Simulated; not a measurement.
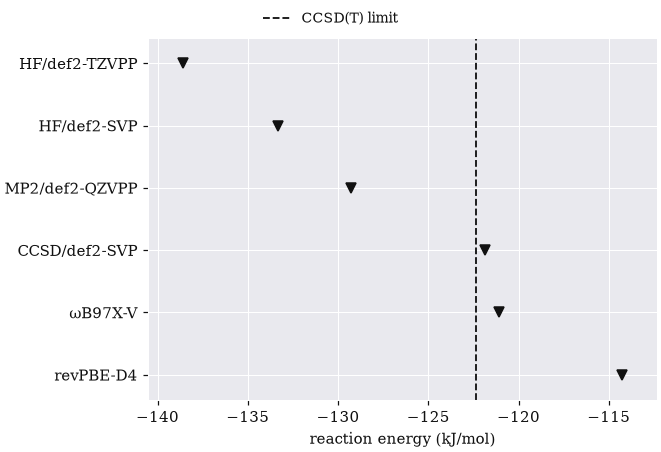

Electronic reaction energy of CH₄BClFGa (FC[B](Cl)[GaH2]) + H₂Se ([SeH2]) → GaH₃Se ([GaH2][SeH]) + CH₃BClF (FCBCl) (SMILES in brackets) at several levels (functionals in def2-TZVPP unless a basis is named), isolated molecules at PBE0-D4 triple-zeta geometries, minima by their frequencies, no zero-point or thermal terms. The line is frozen-core CCSD(T) at the basis limit (MP2 extrapolated from triple and quadruple zeta, plus CCSD(T) less MP2 in a smaller set). The distance of HF/def2-SVP, MP2/def2-QZVPP and CCSD/def2-SVP to the limit includes basis error.

What do zero-point energy and temperature add?

Zero-point change 9.1 kJ/mol; at 298.15 K and 1 bar the CCSD(T) limit plus thermal terms gives an enthalpy of reaction of −116.9 and a free energy of −116.7 kJ/mol (harmonic PBE0-D4 modes, ideal gas).

What range do the values span, the line included?

From −138.6 kJ/mol (HF/def2-TZVPP) to −114.3 kJ/mol (revPBE-D4).

Note: no scalar relativity up to krypton; outer-core shells are correlated without core-valence functions, which makes the correlated values less sure; one conformer of each flexible molecule.
